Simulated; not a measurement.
## NiI2 monolayer: the Hubbard U worked by hand

What arithmetic lies between the response of the shell of NiI2 monolayer and its U?

Main program and level: unnamed code; LDA, U by linear response; plane waves, U on orthogonalised atomic orbitals unless named otherwise, collinear spin, no spin–orbit coupling.

### 1. Set-up

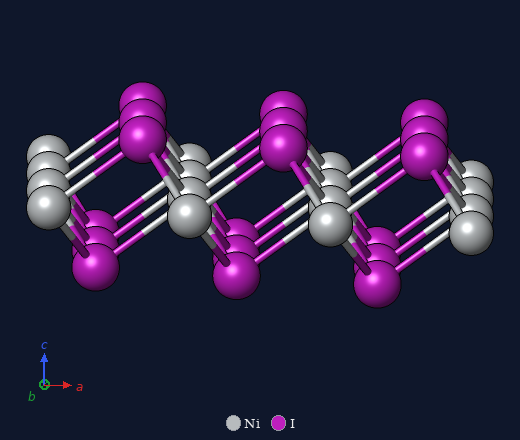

The starting structure, seen nearly edge on (nickel light grey, iodine pink). 3×3×1 cells are drawn. Some periodic images of atoms are drawn too.

The cell holds 3 atoms: 1 Ni and 2 I. Cell: a = 3.892 Å, b = 3.892 Å, c = 18.272 Å, α = 90.0°, β = 90.0°, γ = 120.0°. It derives from NiI2. one layer cut from the bulk crystal, unrelaxed, 15 A of vacuum. Vacuum lies along c.

### 2. The response run

Input file input.yaml:

```yaml
crystal:
  lattice:
    - [3.892000074, 0.0, 0.0]
    - [-1.946000037, 3.370570936, 0.0]
    - [0.0, 0.0, 18.272333]
  atoms:
    - { symbol: Ni, position: [0.0, 0.0, 0.5], spin: 1.6 }
    - { symbol: I, position: [0.666666667, 0.333333333, 0.589543] }
    - { symbol: I, position: [0.333333333, 0.666666667, 0.410457] }
magnetization:
  spin_polarized: true
kpoints:
  mp_grid: { grid: [6, 6, 1] }
hamiltonian:
  xc: lda
  hubbard:
    sites: [{ species: Ni, l: d, u_eff: linear-response }]
    projectors: ortho-atomic
    lr: { qmesh: [2, 2, 1] }
scf:
  occupations: { method: fermi_dirac, width: 0.05 }
output:
  eigenvalues: true
```

On the command line:

```sh
> dft run input.yaml --threads 4 --pin off --max-ram 8192MiB --backend cpu --events-out ev --progress --plain --runs-dir out
```

Numbers of over 12 decimals in the logs are rounded to 6 here.

Output:

```text
Engine: dft, aarch64-unknown-linux-gnu
Pseudopotentials: kind: paw
Pseudopotential: Ni, paw, valence charge 18, recommended cutoff 420 eV (normal), Ni.paw
Pseudopotential: I, paw, valence charge 17, recommended cutoff 420 eV (normal), I.paw
Functional definition: SPW92
  exchange = slater_x
  correlation = pw_c
[...]
k-point 1 ↑: bands = [... 22 lower, -2.5647, -2.2484, -1.9219, -1.6403, -0.9396, 3.5006, 4.2211, 4.7328, ... 3 higher]
  k-point 2 ↑: bands = [... 22 lower, -4.1615, -3.1419, -2.3298, -1.8620, -1.1768, 2.4740, 4.3391, 4.9088, ... 3 higher]
  k-point 6 ↓: bands = [... 22 lower, -3.7212, -2.7781, -2.7781, 0.1344, 0.1344, 2.9172, 5.2986, 5.2986, ... 3 higher]
Occupation matrices written to <dir>
[key lines of the parts left out:]
SCF converged after 28 iterations
Magnetization: 1.9999 μB (27.0000 up, 25.0000 down)
Free energy (F): -20483.219639 eV
Fermi energy:    -0.451469 eV
```

The job ended after 36 s (4 threads of Arm Neoverse V1, shared host; peak memory 0.83 GiB).

The cell holds one Ni shell, so at each wavevector the bare response χ₀ and the screened one χ are single numbers (electrons per eV of shift):

| q (fractions) | weight | χ₀ | χ |
| --- | --- | --- | --- |
| 0 0 0 | 0.25 | -0.4005 | -0.1241 |
| 0 -0.5 0 | 0.75 | -0.851 | -0.134 |

### 3. U from the wavevectors

In the supercell that the mesh stands for, the matrices χ₀ and χ are diagonal in q. The on-site element of χ₀⁻¹ − χ⁻¹ is then the weighted mean of 1/χ₀(q) − 1/χ(q):

| q | 1/χ₀ | 1/χ | difference (eV) | × weight |
| --- | --- | --- | --- | --- |
| 0 0 0 | -2.497 | -8.058 | 5.561 | 1.390 |
| 0 -0.5 0 | -1.175 | -7.463 | 6.288 | 4.716 |

The sum is U = 6.11 eV.

### 4. Summary of results

| Item | Value |
| --- | --- |
| U by hand | 6.11 eV |
| the program's plain matrix element | 6.11 eV |
| the U that it reports | 6.19 eV |

**Reading.** The hand sum gives 6.11 eV against the program's plain element of 6.11 eV; it reports 6.19 eV, after a correction for the finite mesh. The point q = 0 alone, where all images are shifted together, would give 5.56 eV. Inverting the averaged responses instead, 1/⟨χ₀⟩ − 1/⟨χ⟩ = 6.25 eV, leaves out how a shift on one site moves its neighbours. U belongs to the state on which the response was measured and to the projectors (ortho-atomic); the state printed in the log is the closing SCF at the computed U.

[Logs and program files are shortened in this print: banners, set-up blocks, solver, clock and traceback lines can be left out without a mark of their own.]

[Logs are printed without paths, hosts, clocks, repeated set-up lines and the standing remarks that a program may print on its own settings, such as how far it seeks lower states.]

[Hosts, paths, dates, database ids (printed as entryN), source tags and the programs' standing remarks are cut or masked in the printed files.]

[Where a cell is said to come from a database of computed structures, the database is the Materials Project.]
